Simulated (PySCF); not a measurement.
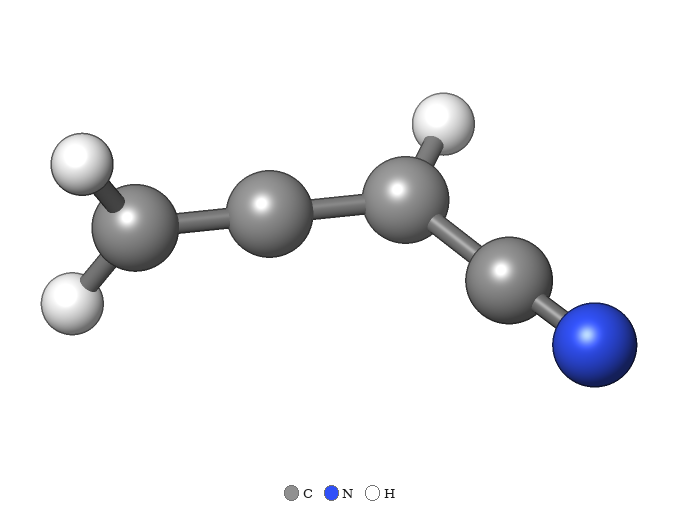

Rendered structure (ball-and-stick style).

Computed geometry: PBE0-D3(BJ)/def2-SVP optimisation. No frequency run is at hand to confirm it as a minimum.

Question: Which formula does it have?

Answer: C₄H₃N, 8 atoms: 4 carbon, 3 hydrogen and 1 nitrogen.

Question: Name functional groups in it.

Answer: Among them: nitrile.

Question: How many bonds of each kind are drawn?

Answer: 3 C–C, 3 C–H, 1 C–N.

Question: Does it have rings?

Answer: It has no ring.

The parts below concern this one geometry. Atoms keep their numbers from picture to picture.

Shape

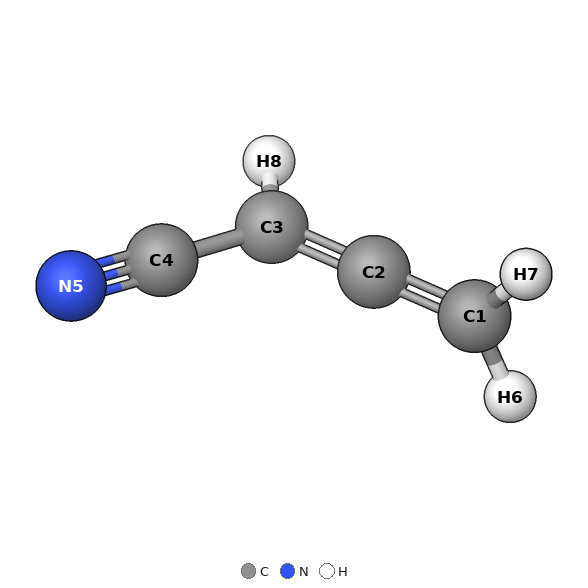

The atoms are numbered. No frequency run is at hand to confirm it as a minimum.

Question: What is the geometry at C2?

Answer: C2 has 2 neighbours (C1 at 1.30, C3 at 1.32 Å); the arrangement is linear.

Question: Describe the coordination of atom 1.

Answer: C1 has 3 neighbours (C2 at 1.30, H6 at 1.10, H7 at 1.10 Å); the arrangement is trigonal planar.

Question: Describe the coordination of atom 3.

Answer: C3 has 3 neighbours (C2 at 1.32, C4 at 1.43, H8 at 1.10 Å); the arrangement is trigonal planar.

Question: How are the neighbours of atom 4 arranged?

Answer: C4 has 2 neighbours (C3 at 1.43, N5 at 1.16 Å); the arrangement is linear.

Excitation

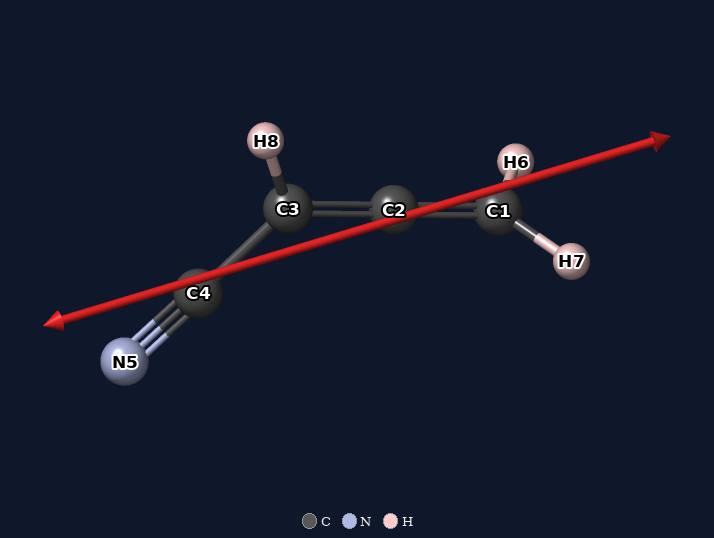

The double arrow shows the direction of the transition dipole to excited singlet state 3 (its length means nothing). No frequency run is at hand to confirm it as a minimum. Properties computed with TDDFT B3LYP/def2-SVPD, vertical, gas phase, core orbitals frozen in the response (PySCF 2.14.0).

Question: How is the transition polarised?

Answer: Close to the long direction C1···N5.

Question: Give its energy, strength and character.

Answer: 6.20 eV (200 nm), oscillator strength 0.34, mainly HOMO → LUMO (weight 0.87); transition dipole 3.78 D.

NMR shielding

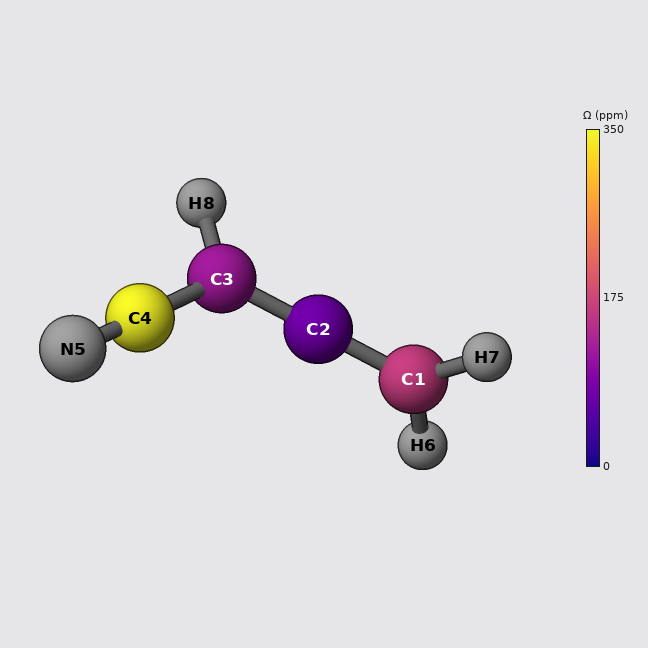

The C atoms are coloured by the span of their shielding tensor. No frequency run is at hand to confirm it as a minimum. Level of theory: GIAO PBE0/pcSseg-1 NMR shielding, non-relativistic, IEF-PCM chloroform (PySCF 2.14.0). Principal shieldings σ11 ≤ σ22 ≤ σ33, span Ω = σ33 − σ11, skew κ = 3(σiso − σ22)/Ω.

Question: Which C atom has the most anisotropic shielding?

Answer: C4, with a span of 343 ppm.

Give the shielding tensors of the C atoms.

```csv
atom,σ11,σ22,σ33,σiso,Ω,κ
C1,0.7,127.4,165.4,97.9,164.6,−0.54
C2,−91.1,−47.1,−15.7,−51.3,75.4,−0.17
C3,39.7,139.8,162.6,114.1,122.9,−0.63
C4,−51.5,−48.1,291.7,64.0,343.2,0.98
```

Shieldings and span in ppm.

Polarisability

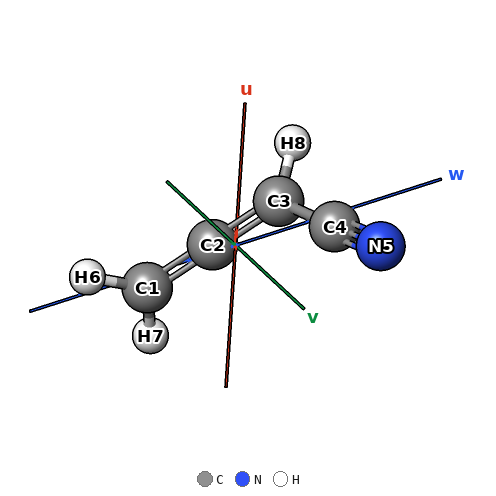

The lines u, v and w are the principal axes of the static dipole polarisability. No frequency run is at hand to confirm it as a minimum. Computed with B3LYP/def2-SVPD (PySCF 2.14.0).

Question: Along which axis is the molecule most polarisable, and along which least?

Answer: Most along w (close to the long direction C1···N5), least along v.

Question: Give the three principal values.

Answer: u 43.4, v 35.3, w 90.2 bohr³; mean 56.3, anisotropy 51.3 bohr³.

Wall time of the runs with 8 atoms in the input: PBE0/pcSseg-1 NMR shielding, 11 s; TDDFT B3LYP/def2-SVPD, 12 s; PBE0-D3(BJ)/def2-SVP geometry optimisation, 13 s. They ran on one thread (processor not recorded). This isn't a like-for-like benchmark.
